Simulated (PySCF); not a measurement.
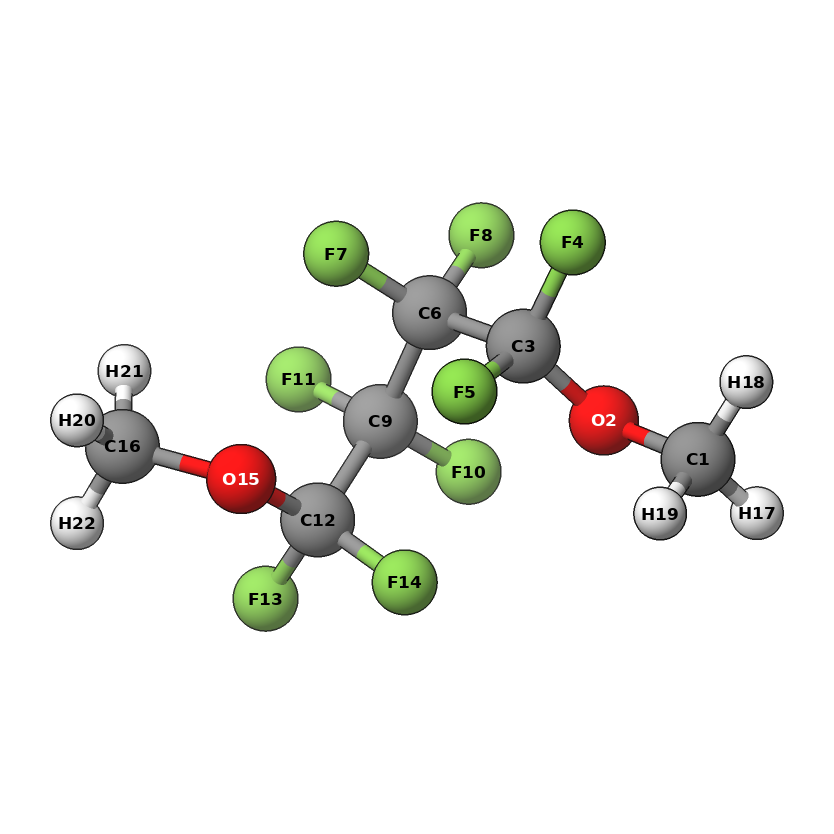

The computed structure is the end point of a GFN2-xTB optimisation. No frequency run is at hand to confirm it as a minimum. Level of theory: delta-SCF UKS SCAN, pcX-2 on the ionised atom, pcseg-1 elsewhere, spin-free X2C (atomic blocks) (PySCF 2.14.0).

Give the core-electron binding energies (to vacuum) of C3 1s, F7 1s.

| atom | level | binding energy (eV) |
| --- | --- | --- |
| C3 | 1s | 297.7 |
| F7 | 1s | 694.1 |

The PySCF run behind this (22 atoms in its input) took 66 s of wall time on one thread of Intel Xeon Platinum 8375C, with a peak memory of 0.68 GiB. The host was shared with other jobs, which can slow a run.
